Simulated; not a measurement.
# Run report: BCl2F, molecular dynamics (part 1 of 3)

BCl2F, computed with RKS PBE-D4/def2-SVP.

It belongs to a series of runs on one base structure; here: dynamics from the start. Figures and captions count atoms from 1; the log counts them from 0 in places.

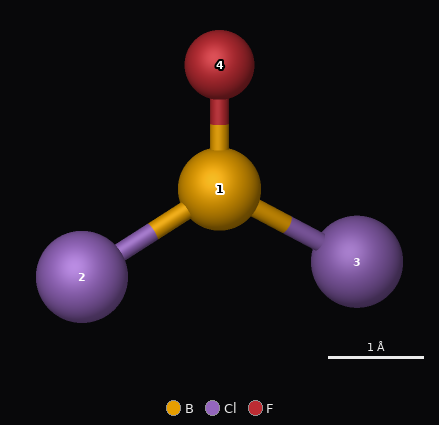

Fig. 1: The structure as given in the input (ball-and-stick view, seen at a tilt; atoms are numbered from 1 in the order of the input).

## Input file
```yaml
crystal:
  periodic: [false, false, false]
  atoms:
    - { symbol: B, position_ang: [0.032461, -2.0e-06, 0.018734] }
    - { symbol: Cl, position_ang: [0.009744, 1.0e-06, 1.771795] }
    - { symbol: Cl, position_ang: [1.539304, 1.0e-06, -0.877458] }
    - { symbol: F, position_ang: [-1.11381, 1.0e-06, -0.643071] }
basis:
  gaussian: { orbitals: def2-SVP }
hamiltonian:
  xc: pbe
  dispersion: d4
md:
  timestep: 1.0
  n_steps: 250
  ensemble: nvt_langevin
  temperature: 300.0
  initial_velocities: maxwell_boltzmann
  seed: 944990
  friction: 0.02
```

Hardware: 1 thread of Arm Neoverse V2, 24 GiB of memory available, shared host.

Launch command:
```bash
dft run input.yaml --threads 1 --pin off --max-ram 2048MiB --backend cpu --events-out ev --progress --plain --runs-dir out
```

## Log
```
Engine: dft, aarch64-unknown-linux-gnu
Functional definition: PBE
  parameter kappa = 0.804
  parameter beta = 0.06672455060314922
  exchange = pbe_x(kappa = kappa, mu = beta*pi^2/3)
  correlation = pbe_c(beta = beta)
692 factors; their error is unknown
mean field evaluation 1: about -28416.9461 eV, gradient 2.6e1 eV
mean field evaluation 2: about -28413.5899 eV, gradient 5.3e1 eV
mean field evaluation 4: about -28418.0676 eV, gradient 1.0e0 eV
mean field evaluation 8: about -28418.0336 eV, gradient 2.3e-2 eV
mean field -28418.03363465 eV, -1044.3434736382 hartree, gradient 3.8e-5 eV, S^2 0.000000; 0 other end points of the search recorded, 0 dependent functions left out
the calculation of the forces begins
reference -28418.03365856 eV, -1044.3434745170 hartree; 24, 24 occupied and 40, 40 virtual orbitals, 692 factors
md step     0: t =     0.00 fs  T =   225.0 K  F+E_penalty+E_count = -28418.12957017 eV  E_kin = 0.116334 eV  (24 SCF iters)
these checks for a lower state are left out or cut short: starts, cluster_reference, orbital_swaps, neighbouring_geometries, increment
692 factors; their error is unknown
mean field evaluation 16: about -28418.0690 eV, gradient 1.7e-3 eV
mean field -28418.03268871 eV, -1044.3434388757 hartree, gradient 3.1e-5 eV, S^2 0.000000; 0 other end points of the search recorded, 0 dependent functions left out
the calculation of the forces begins
reference -28418.03271264 eV, -1044.3434397551 hartree; 24, 24 occupied and 40, 40 virtual orbitals, 692 factors
md step     1: t =     1.00 fs  T =   189.2 K  F+E_penalty+E_count = -28418.12860149 eV  E_kin = 0.097798 eV  (25 SCF iters)
[... from here on the SCF iterations and repeated set-up lines of each step are left out, up to the last step ...]
md step     2: t =     2.00 fs  T =   133.7 K  F+E_penalty+E_count = -28418.12613372 eV  E_kin = 0.069147 eV  (25 SCF iters)
md step     3: t =     3.00 fs  T =   101.5 K  F+E_penalty+E_count = -28418.12324587 eV  E_kin = 0.052459 eV  (25 SCF iters)
md step     4: t =     4.00 fs  T =    82.1 K  F+E_penalty+E_count = -28418.12086519 eV  E_kin = 0.042434 eV  (25 SCF iters)
md step     5: t =     5.00 fs  T =    87.3 K  F+E_penalty+E_count = -28418.11918658 eV  E_kin = 0.045144 eV  (25 SCF iters)
md step     6: t =     6.00 fs  T =    94.5 K  F+E_penalty+E_count = -28418.11840100 eV  E_kin = 0.048839 eV  (25 SCF iters)
md step     7: t =     7.00 fs  T =    84.5 K  F+E_penalty+E_count = -28418.11861422 eV  E_kin = 0.043694 eV  (26 SCF iters)
md step     8: t =     8.00 fs  T =    71.9 K  F+E_penalty+E_count = -28418.11881679 eV  E_kin = 0.037182 eV  (22 SCF iters)
md step     9: t =     9.00 fs  T =    72.5 K  F+E_penalty+E_count = -28418.11827414 eV  E_kin = 0.037487 eV  (21 SCF iters)
md step    10: t =    10.00 fs  T =    79.8 K  F+E_penalty+E_count = -28418.11758820 eV  E_kin = 0.041255 eV  (26 SCF iters)
md step    11: t =    11.00 fs  T =    55.7 K  F+E_penalty+E_count = -28418.11666703 eV  E_kin = 0.028796 eV  (25 SCF iters)
md step    12: t =    12.00 fs  T =    59.9 K  F+E_penalty+E_count = -28418.11597220 eV  E_kin = 0.030996 eV  (25 SCF iters)
md step    13: t =    13.00 fs  T =    90.4 K  F+E_penalty+E_count = -28418.11499467 eV  E_kin = 0.046765 eV  (25 SCF iters)
md step    14: t =    14.00 fs  T =    85.3 K  F+E_penalty+E_count = -28418.11197650 eV  E_kin = 0.044103 eV  (25 SCF iters)
md step    15: t =    15.00 fs  T =    57.1 K  F+E_penalty+E_count = -28418.10830683 eV  E_kin = 0.029503 eV  (25 SCF iters)
md step    16: t =    16.00 fs  T =    63.3 K  F+E_penalty+E_count = -28418.10607171 eV  E_kin = 0.032745 eV  (25 SCF iters)
md step    17: t =    17.00 fs  T =    68.2 K  F+E_penalty+E_count = -28418.10420848 eV  E_kin = 0.035250 eV  (25 SCF iters)
md step    18: t =    18.00 fs  T =    75.1 K  F+E_penalty+E_count = -28418.10303610 eV  E_kin = 0.038814 eV  (25 SCF iters)
md step    19: t =    19.00 fs  T =    85.4 K  F+E_penalty+E_count = -28418.10327948 eV  E_kin = 0.044177 eV  (25 SCF iters)
md step    20: t =    20.00 fs  T =    98.8 K  F+E_penalty+E_count = -28418.10510099 eV  E_kin = 0.051104 eV  (25 SCF iters)
md step    21: t =    21.00 fs  T =   135.3 K  F+E_penalty+E_count = -28418.10967375 eV  E_kin = 0.069942 eV  (25 SCF iters)
md step    22: t =    22.00 fs  T =   139.7 K  F+E_penalty+E_count = -28418.11474189 eV  E_kin = 0.072255 eV  (25 SCF iters)
md step    23: t =    23.00 fs  T =   133.6 K  F+E_penalty+E_count = -28418.11794589 eV  E_kin = 0.069061 eV  (25 SCF iters)
md step    24: t =    24.00 fs  T =   147.6 K  F+E_penalty+E_count = -28418.11891286 eV  E_kin = 0.076299 eV  (25 SCF iters)
md step    25: t =    25.00 fs  T =   180.9 K  F+E_penalty+E_count = -28418.11679680 eV  E_kin = 0.093546 eV  (25 SCF iters)
md step    26: t =    26.00 fs  T =   165.0 K  F+E_penalty+E_count = -28418.11226482 eV  E_kin = 0.085331 eV  (25 SCF iters)
md step    27: t =    27.00 fs  T =   154.1 K  F+E_penalty+E_count = -28418.10753029 eV  E_kin = 0.079700 eV  (25 SCF iters)
md step    28: t =    28.00 fs  T =   157.9 K  F+E_penalty+E_count = -28418.10326067 eV  E_kin = 0.081665 eV  (25 SCF iters)
md step    29: t =    29.00 fs  T =   164.0 K  F+E_penalty+E_count = -28418.10037164 eV  E_kin = 0.084775 eV  (25 SCF iters)
md step    30: t =    30.00 fs  T =   154.5 K  F+E_penalty+E_count = -28418.09786701 eV  E_kin = 0.079870 eV  (25 SCF iters)
md step    31: t =    31.00 fs  T =   196.3 K  F+E_penalty+E_count = -28418.09557045 eV  E_kin = 0.101493 eV  (25 SCF iters)
md step    32: t =    32.00 fs  T =   151.1 K  F+E_penalty+E_count = -28418.09390640 eV  E_kin = 0.078145 eV  (25 SCF iters)
md step    33: t =    33.00 fs  T =   134.3 K  F+E_penalty+E_count = -28418.09176800 eV  E_kin = 0.069450 eV  (25 SCF iters)
md step    34: t =    34.00 fs  T =   146.4 K  F+E_penalty+E_count = -28418.08996307 eV  E_kin = 0.075685 eV  (25 SCF iters)
md step    35: t =    35.00 fs  T =   132.0 K  F+E_penalty+E_count = -28418.08727523 eV  E_kin = 0.068224 eV  (25 SCF iters)
md step    36: t =    36.00 fs  T =   170.3 K  F+E_penalty+E_count = -28418.08292108 eV  E_kin = 0.088051 eV  (25 SCF iters)
md step    37: t =    37.00 fs  T =   200.1 K  F+E_penalty+E_count = -28418.07686906 eV  E_kin = 0.103452 eV  (25 SCF iters)
md step    38: t =    38.00 fs  T =   194.8 K  F+E_penalty+E_count = -28418.06951421 eV  E_kin = 0.100735 eV  (25 SCF iters)
md step    39: t =    39.00 fs  T =   172.6 K  F+E_penalty+E_count = -28418.06278568 eV  E_kin = 0.089249 eV  (24 SCF iters)
md step    40: t =    40.00 fs  T =   187.7 K  F+E_penalty+E_count = -28418.05735291 eV  E_kin = 0.097031 eV  (25 SCF iters)
md step    41: t =    41.00 fs  T =   203.1 K  F+E_penalty+E_count = -28418.05258950 eV  E_kin = 0.105001 eV  (25 SCF iters)
md step    42: t =    42.00 fs  T =   209.8 K  F+E_penalty+E_count = -28418.04821638 eV  E_kin = 0.108494 eV  (25 SCF iters)
md step    43: t =    43.00 fs  T =   204.1 K  F+E_penalty+E_count = -28418.04503984 eV  E_kin = 0.105515 eV  (25 SCF iters)
md step    44: t =    44.00 fs  T =   190.0 K  F+E_penalty+E_count = -28418.04455120 eV  E_kin = 0.098222 eV  (25 SCF iters)
md step    45: t =    45.00 fs  T =   232.6 K  F+E_penalty+E_count = -28418.04554573 eV  E_kin = 0.120267 eV  (25 SCF iters)
md step    46: t =    46.00 fs  T =   222.0 K  F+E_penalty+E_count = -28418.04966500 eV  E_kin = 0.114775 eV  (25 SCF iters)
md step    47: t =    47.00 fs  T =   237.2 K  F+E_penalty+E_count = -28418.05746356 eV  E_kin = 0.122649 eV  (25 SCF iters)
md step    48: t =    48.00 fs  T =   302.9 K  F+E_penalty+E_count = -28418.06555361 eV  E_kin = 0.156609 eV  (25 SCF iters)
md step    49: t =    49.00 fs  T =   268.5 K  F+E_penalty+E_count = -28418.07303415 eV  E_kin = 0.138840 eV  (25 SCF iters)
md step    50: t =    50.00 fs  T =   273.8 K  F+E_penalty+E_count = -28418.08134149 eV  E_kin = 0.141579 eV  (25 SCF iters)
md step    51: t =    51.00 fs  T =   270.0 K  F+E_penalty+E_count = -28418.08971581 eV  E_kin = 0.139621 eV  (25 SCF iters)
md step    52: t =    52.00 fs  T =   269.1 K  F+E_penalty+E_count = -28418.09609302 eV  E_kin = 0.139146 eV  (25 SCF iters)
md step    53: t =    53.00 fs  T =   249.3 K  F+E_penalty+E_count = -28418.10094534 eV  E_kin = 0.128889 eV  (25 SCF iters)
md step    54: t =    54.00 fs  T =   245.1 K  F+E_penalty+E_count = -28418.10479362 eV  E_kin = 0.126701 eV  (25 SCF iters)
md step    55: t =    55.00 fs  T =   277.1 K  F+E_penalty+E_count = -28418.10707451 eV  E_kin = 0.143285 eV  (25 SCF iters)
md step    56: t =    56.00 fs  T =   248.5 K  F+E_penalty+E_count = -28418.10772363 eV  E_kin = 0.128491 eV  (25 SCF iters)
md step    57: t =    57.00 fs  T =   285.0 K  F+E_penalty+E_count = -28418.10835811 eV  E_kin = 0.147351 eV  (25 SCF iters)
md step    58: t =    58.00 fs  T =   281.3 K  F+E_penalty+E_count = -28418.10996212 eV  E_kin = 0.145438 eV  (24 SCF iters)
md step    59: t =    59.00 fs  T =   269.7 K  F+E_penalty+E_count = -28418.11174152 eV  E_kin = 0.139471 eV  (24 SCF iters)
md step    60: t =    60.00 fs  T =   209.7 K  F+E_penalty+E_count = -28418.11310007 eV  E_kin = 0.108436 eV  (25 SCF iters)
md step    61: t =    61.00 fs  T =   179.0 K  F+E_penalty+E_count = -28418.11487813 eV  E_kin = 0.092573 eV  (25 SCF iters)
md step    62: t =    62.00 fs  T =   196.4 K  F+E_penalty+E_count = -28418.11633088 eV  E_kin = 0.101521 eV  (25 SCF iters)
md step    63: t =    63.00 fs  T =   156.2 K  F+E_penalty+E_count = -28418.11639160 eV  E_kin = 0.080764 eV  (25 SCF iters)
md step    64: t =    64.00 fs  T =   151.0 K  F+E_penalty+E_count = -28418.11516980 eV  E_kin = 0.078049 eV  (25 SCF iters)
md step    65: t =    65.00 fs  T =   113.3 K  F+E_penalty+E_count = -28418.11224624 eV  E_kin = 0.058604 eV  (25 SCF iters)
md step    66: t =    66.00 fs  T =   108.7 K  F+E_penalty+E_count = -28418.10806206 eV  E_kin = 0.056217 eV  (25 SCF iters)
md step    67: t =    67.00 fs  T =   111.3 K  F+E_penalty+E_count = -28418.10300145 eV  E_kin = 0.057530 eV  (25 SCF iters)
md step    68: t =    68.00 fs  T =   149.0 K  F+E_penalty+E_count = -28418.09865827 eV  E_kin = 0.077044 eV  (25 SCF iters)
md step    69: t =    69.00 fs  T =   169.8 K  F+E_penalty+E_count = -28418.09517025 eV  E_kin = 0.087780 eV  (25 SCF iters)
md step    70: t =    70.00 fs  T =   189.4 K  F+E_penalty+E_count = -28418.09189580 eV  E_kin = 0.097940 eV  (25 SCF iters)
md step    71: t =    71.00 fs  T =   164.0 K  F+E_penalty+E_count = -28418.09046399 eV  E_kin = 0.084813 eV  (25 SCF iters)
md step    72: t =    72.00 fs  T =   129.8 K  F+E_penalty+E_count = -28418.09078499 eV  E_kin = 0.067100 eV  (25 SCF iters)
md step    73: t =    73.00 fs  T =   147.5 K  F+E_penalty+E_count = -28418.09235318 eV  E_kin = 0.076284 eV  (25 SCF iters)
md step    74: t =    74.00 fs  T =   131.4 K  F+E_penalty+E_count = -28418.09409142 eV  E_kin = 0.067944 eV  (25 SCF iters)
md step    75: t =    75.00 fs  T =   120.4 K  F+E_penalty+E_count = -28418.09502478 eV  E_kin = 0.062241 eV  (25 SCF iters)
md step    76: t =    76.00 fs  T =   118.9 K  F+E_penalty+E_count = -28418.09451340 eV  E_kin = 0.061451 eV  (25 SCF iters)
md step    77: t =    77.00 fs  T =   116.8 K  F+E_penalty+E_count = -28418.09194451 eV  E_kin = 0.060370 eV  (25 SCF iters)
md step    78: t =    78.00 fs  T =    89.9 K  F+E_penalty+E_count = -28418.08812414 eV  E_kin = 0.046493 eV  (25 SCF iters)
md step    79: t =    79.00 fs  T =   104.0 K  F+E_penalty+E_count = -28418.08415878 eV  E_kin = 0.053795 eV  (25 SCF iters)
md step    80: t =    80.00 fs  T =    96.9 K  F+E_penalty+E_count = -28418.07861036 eV  E_kin = 0.050097 eV  (25 SCF iters)
md step    81: t =    81.00 fs  T =    82.6 K  F+E_penalty+E_count = -28418.07141036 eV  E_kin = 0.042720 eV  (25 SCF iters)
md step    82: t =    82.00 fs  T =   110.6 K  F+E_penalty+E_count = -28418.06604681 eV  E_kin = 0.057183 eV  (25 SCF iters)
md step    83: t =    83.00 fs  T =   113.0 K  F+E_penalty+E_count = -28418.06435225 eV  E_kin = 0.058429 eV  (25 SCF iters)
md step    84: t =    84.00 fs  T =   145.5 K  F+E_penalty+E_count = -28418.06797763 eV  E_kin = 0.075217 eV  (25 SCF iters)
md step    85: t =    85.00 fs  T =   135.8 K  F+E_penalty+E_count = -28418.07543278 eV  E_kin = 0.070192 eV  (25 SCF iters)
md step    86: t =    86.00 fs  T =   213.2 K  F+E_penalty+E_count = -28418.08573746 eV  E_kin = 0.110254 eV  (25 SCF iters)
md step    87: t =    87.00 fs  T =   275.7 K  F+E_penalty+E_count = -28418.09825968 eV  E_kin = 0.142531 eV  (25 SCF iters)
md step    88: t =    88.00 fs  T =   331.5 K  F+E_penalty+E_count = -28418.10839900 eV  E_kin = 0.171385 eV  (25 SCF iters)
md step    89: t =    89.00 fs  T =   301.6 K  F+E_penalty+E_count = -28418.11414104 eV  E_kin = 0.155950 eV  (25 SCF iters)
md step    90: t =    90.00 fs  T =   361.8 K  F+E_penalty+E_count = -28418.11561557 eV  E_kin = 0.187065 eV  (25 SCF iters)
md step    91: t =    91.00 fs  T =   409.6 K  F+E_penalty+E_count = -28418.11271797 eV  E_kin = 0.211792 eV  (25 SCF iters)
md step    92: t =    92.00 fs  T =   363.3 K  F+E_penalty+E_count = -28418.10495672 eV  E_kin = 0.187857 eV  (25 SCF iters)
md step    93: t =    93.00 fs  T =   368.8 K  F+E_penalty+E_count = -28418.09452566 eV  E_kin = 0.190688 eV  (25 SCF iters)
md step    94: t =    94.00 fs  T =   420.0 K  F+E_penalty+E_count = -28418.08305786 eV  E_kin = 0.217137 eV  (25 SCF iters)
md step    95: t =    95.00 fs  T =   400.7 K  F+E_penalty+E_count = -28418.07180200 eV  E_kin = 0.207156 eV  (25 SCF iters)
md step    96: t =    96.00 fs  T =   352.3 K  F+E_penalty+E_count = -28418.06263640 eV  E_kin = 0.182130 eV  (25 SCF iters)
md step    97: t =    97.00 fs  T =   365.4 K  F+E_penalty+E_count = -28418.05756082 eV  E_kin = 0.188921 eV  (25 SCF iters)
md step    98: t =    98.00 fs  T =   354.8 K  F+E_penalty+E_count = -28418.05811574 eV  E_kin = 0.183440 eV  (24 SCF iters)
md step    99: t =    99.00 fs  T =   312.5 K  F+E_penalty+E_count = -28418.06483684 eV  E_kin = 0.161557 eV  (25 SCF iters)
md step   100: t =   100.00 fs  T =   265.9 K  F+E_penalty+E_count = -28418.07530436 eV  E_kin = 0.137497 eV  (25 SCF iters)
md step   101: t =   101.00 fs  T =   250.5 K  F+E_penalty+E_count = -28418.08555489 eV  E_kin = 0.129540 eV  (25 SCF iters)
md step   102: t =   102.00 fs  T =   272.4 K  F+E_penalty+E_count = -28418.09317375 eV  E_kin = 0.140862 eV  (25 SCF iters)
md step   103: t =   103.00 fs  T =   264.0 K  F+E_penalty+E_count = -28418.09568672 eV  E_kin = 0.136517 eV  (25 SCF iters)
md step   104: t =   104.00 fs  T =   211.6 K  F+E_penalty+E_count = -28418.09238536 eV  E_kin = 0.109393 eV  (25 SCF iters)
md step   105: t =   105.00 fs  T =   188.6 K  F+E_penalty+E_count = -28418.08479350 eV  E_kin = 0.097538 eV  (25 SCF iters)
md step   106: t =   106.00 fs  T =   195.0 K  F+E_penalty+E_count = -28418.07387278 eV  E_kin = 0.100831 eV  (25 SCF iters)
md step   107: t =   107.00 fs  T =   171.7 K  F+E_penalty+E_count = -28418.06126258 eV  E_kin = 0.088785 eV  (25 SCF iters)
md step   108: t =   108.00 fs  T =   166.5 K  F+E_penalty+E_count = -28418.04841515 eV  E_kin = 0.086090 eV  (25 SCF iters)
md step   109: t =   109.00 fs  T =   170.7 K  F+E_penalty+E_count = -28418.03903670 eV  E_kin = 0.088259 eV  (25 SCF iters)
md step   110: t =   110.00 fs  T =   101.1 K  F+E_penalty+E_count = -28418.03517449 eV  E_kin = 0.052269 eV  (25 SCF iters)
md step   111: t =   111.00 fs  T =   117.2 K  F+E_penalty+E_count = -28418.03319996 eV  E_kin = 0.060600 eV  (25 SCF iters)
md step   112: t =   112.00 fs  T =   107.0 K  F+E_penalty+E_count = -28418.03177769 eV  E_kin = 0.055331 eV  (25 SCF iters)
md step   113: t =   113.00 fs  T =   105.1 K  F+E_penalty+E_count = -28418.03245928 eV  E_kin = 0.054326 eV  (25 SCF iters)
```

Cost: the PBE-D4/def2-SVP dynamics run behind this (4 atoms in its input) needed 4.4 min of wall time on one thread of Arm Neoverse V2. The machine was shared with other jobs. The program was a development build.
